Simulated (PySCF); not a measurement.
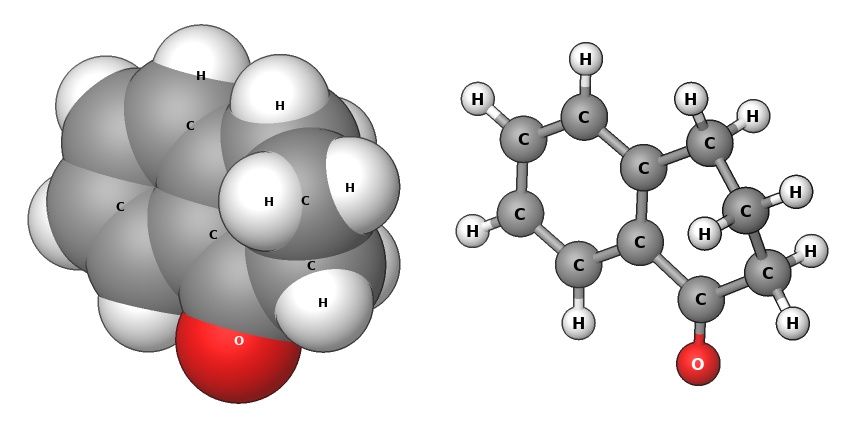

Two views of one molecule.

> What is the molecular formula?

C10H10O, 21 atoms: 10 carbon, 10 hydrogen and 1 oxygen.

> Does it have rings?

Independent rings (smallest set): 2 of 6 members, 1 of them aromatic.

> Name some functional groups or characteristic bonds that it holds.

Among them: ketone.

> Give a SMILES string for it.

O=C1CCCc2ccccc21

> Count the bonded pairs by element.

11 C–C, 10 C–H, 1 C–O.

The parts below concern this one geometry. Atoms keep their numbers from picture to picture. The computed structure is the end point of a PBE0-D3(BJ)/def2-SVP optimisation. No frequency run is at hand to confirm it as a minimum.

**Shape**

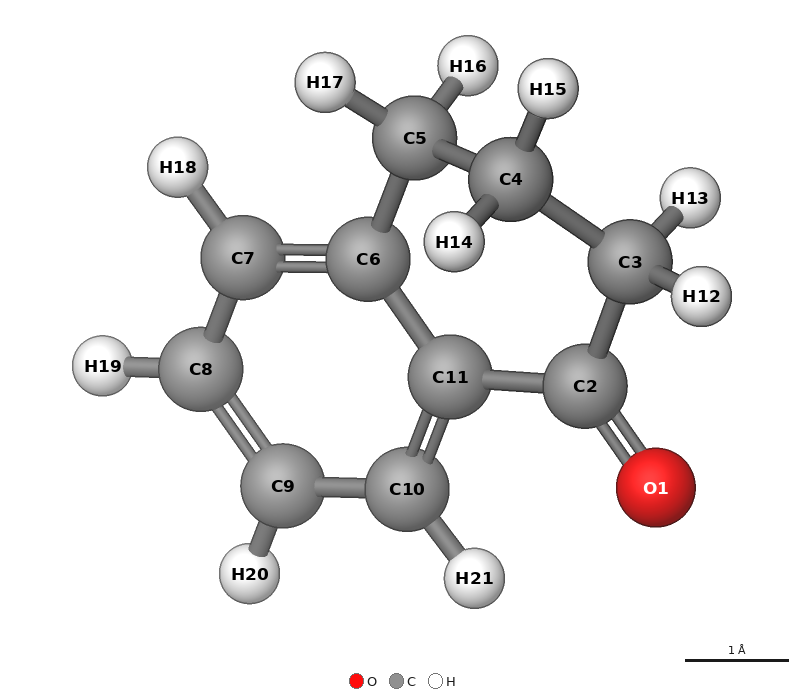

No frequency run is at hand to confirm it as a minimum.

What are the angles O1–C2–C11, C2–C3–C4, C2–C3–H12, C2–C11–C10, C3–C2–C11, C3–C4–H14, C3–C4–H15, C4–C3–H12, C5–C4–H15, C5–C6–C11, C6–C7–H18, C11–C10–H21?

```tsv
angle	degrees
O1–C2–C11	121.6
C2–C3–C4	112.9
C2–C3–H12	107.7
C2–C11–C10	118.1
C3–C2–C11	116.7
C3–C4–H14	109.5
C3–C4–H15	110.4
C4–C3–H12	113.2
C5–C4–H15	110.5
C5–C6–C11	120.5
C6–C7–H18	119.2
C11–C10–H21	117.6
```

**Dipole moment**

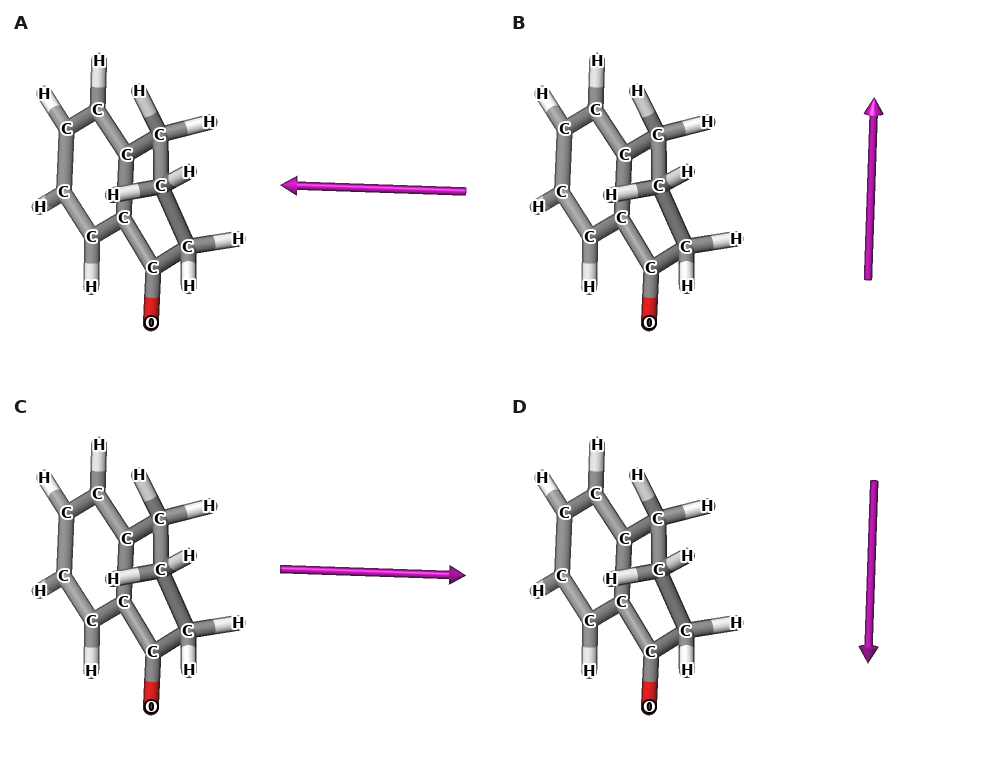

The same molecule four times, each with an arrow. No frequency run is at hand to confirm it as a minimum. Properties computed with PBE0/pcSseg-1 in water (IEF-PCM) (PySCF 2.14.0).

> Which arrow points along the dipole moment, from the negative to the positive end?

B. The dipole moment is 4.81 D.

**Ring current**

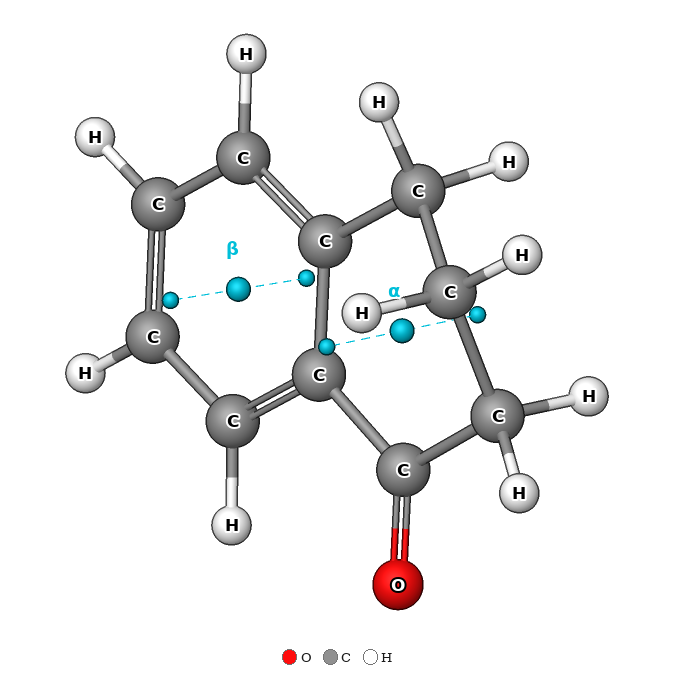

The small points mark where nucleus-independent chemical shifts (NICS) were computed: at the centre of each lettered ring and 1 Å above and below it. No frequency run is at hand to confirm it as a minimum. Method: GIAO PBE0/pcSseg-1 NMR shielding, non-relativistic, IEF-PCM cyclohexane (PySCF 2.14.0).

Give NICS(0), NICS(1) and the out-of-plane component NICS(1)zz for each ring (means of the two sides).

```tsv
ring	members	NICS(0)	NICS(1)	NICS(1)zz
α	C6	3.1	−0.9	4.6
β	C6	−8.0	−11.0	−26.1
```

Values in ppm.

> What do the values say about the ring currents?

Ring α: weak, as in a non-aromatic ring. Ring β: diatropic, as in an aromatic ring. NICS is one index among several.

**NMR shielding**

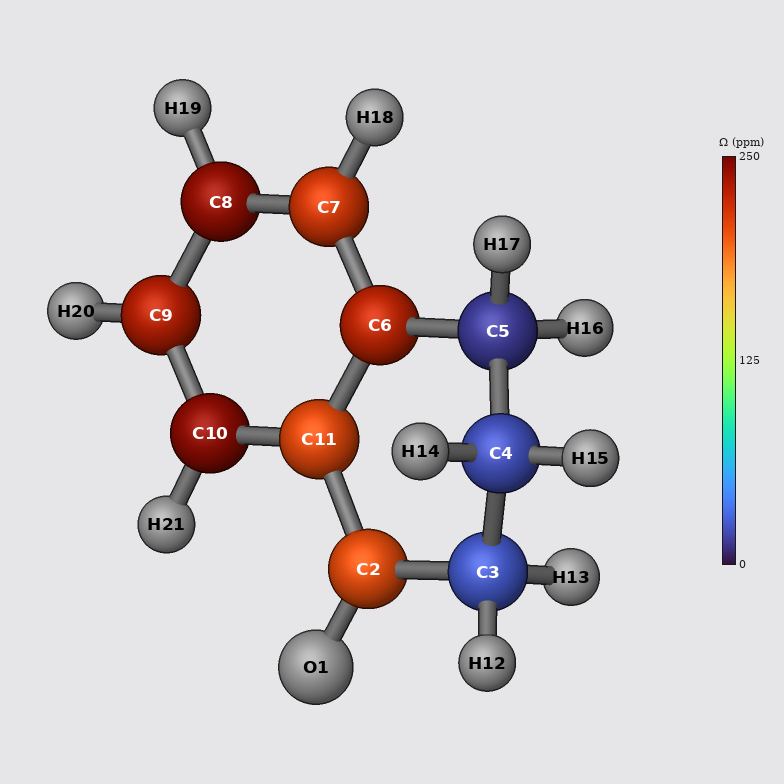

The C atoms are coloured by the span of their shielding tensor. No frequency run is at hand to confirm it as a minimum. Method: GIAO PBE0/pcSseg-1 NMR shielding, non-relativistic, IEF-PCM cyclohexane (PySCF 2.14.0). Principal shieldings σ11 ≤ σ22 ≤ σ33, span Ω = σ33 − σ11, skew κ = 3(σiso − σ22)/Ω.

Give the shielding tensors of the C atoms.

```csv
atom,σ11,σ22,σ33,σiso,Ω,κ
C2,−101.9,−49.3,102.4,−16.3,204.3,0.49
C3,133.5,135.9,159.5,143.0,26.0,0.82
C4,146.9,159.8,169.8,158.8,23.0,−0.13
C5,146.2,149.3,160.9,152.2,14.7,0.58
C6,−54.7,−13.7,170.7,34.1,225.5,0.64
C7,−52.7,42.8,161.6,50.6,214.4,0.11
C8,−67.7,28.3,173.5,44.7,241.2,0.20
C9,−54.3,36.7,175.1,52.5,229.4,0.21
C10,−57.3,22.2,185.5,50.2,242.8,0.35
C11,−41.2,22.3,165.2,48.8,206.4,0.38
```

Shieldings and span in ppm.

Wall times with 21 atoms in the input: PBE0/pcSseg-1 NMR shielding (2 runs), 61 to 64 s each; PBE0-D3(BJ)/def2-SVP geometry optimisation, 2.3 min. They ran on one thread (processor not recorded). The times give a sense of scale, and aren't a controlled comparison.
